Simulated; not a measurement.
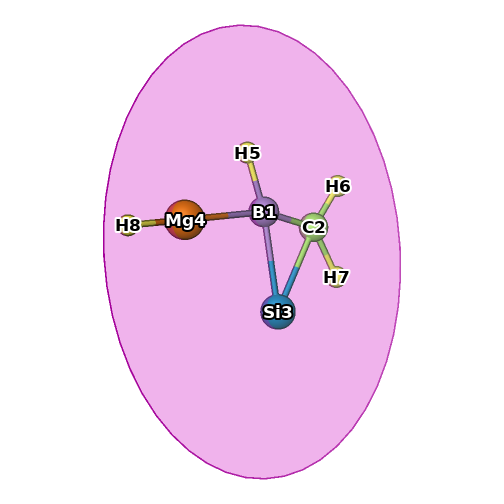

A disc through the centre of mass is drawn in. Depth is shown by fading: the farther an atom, the more it takes the colour of the background. Charge +1, singlet. Computed geometry: PBE0-D4/def2-TZVP optimisation. No frequency run is at hand to confirm it as a minimum.

### Is the plane of the disc a mirror plane of the structure?

Yes. The reflection leaves B1, C2, Si3, Mg4, H5, H6, H7, H8 in place. The point group is Cs.

The PBE0-D4/def2-TZVP run behind this (8 atoms in its input) took 34 s on 2 threads of Intel Xeon Platinum 8259CL. The host was shared, so the time is rough. The program was a development build.
